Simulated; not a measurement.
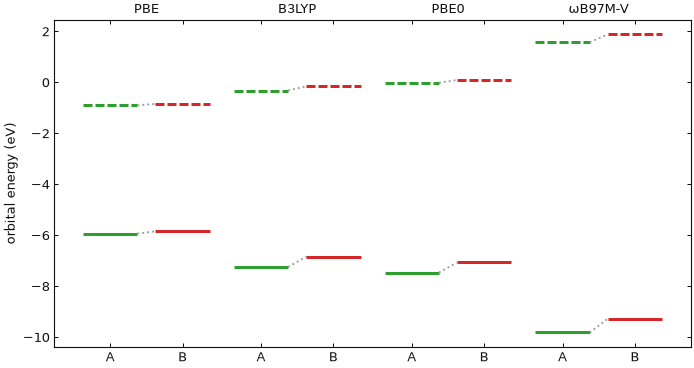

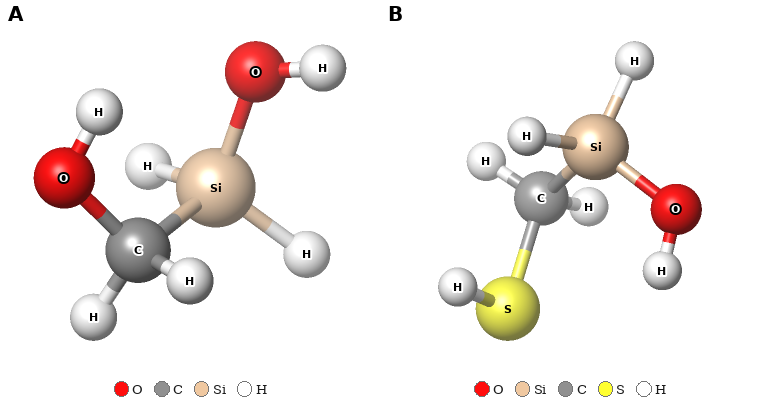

One change: A, CH₆O₂Si (SMILES OC[SiH2]O), becomes B, CH₆OSSi (SMILES O[SiH2]CS). OH on C is replaced by SH. HOMO (solid) and LUMO (dashed) computed in def2-TZVPP at PBE0-D4/def2-TZVP geometries, both minima by their frequencies, gas phase. Empty levels above zero depend strongly on the basis.

**What does the change do to HOMO and LUMO?**

PBE: the HOMO rises by 0.09 eV, the LUMO rises by 0.05 eV, and the separation goes from 5.04 to 5.00 eV. B3LYP: the HOMO rises by 0.41 eV, the LUMO rises by 0.17 eV, and the separation goes from 6.93 to 6.69 eV. PBE0: the HOMO rises by 0.40 eV, the LUMO rises by 0.11 eV, and the separation goes from 7.45 to 7.16 eV. ωB97M-V: the HOMO rises by 0.54 eV, the LUMO rises by 0.31 eV, and the separation goes from 11.39 to 11.16 eV.

**Do the functionals agree on the effect?**

They agree on the direction for both levels; the HOMO shift lies between 0.09 and 0.54 eV and the LUMO shift between 0.05 and 0.31 eV, while the separations themselves differ by up to 6.4 eV between functionals.

Caveats: one conformer of each flexible molecule.
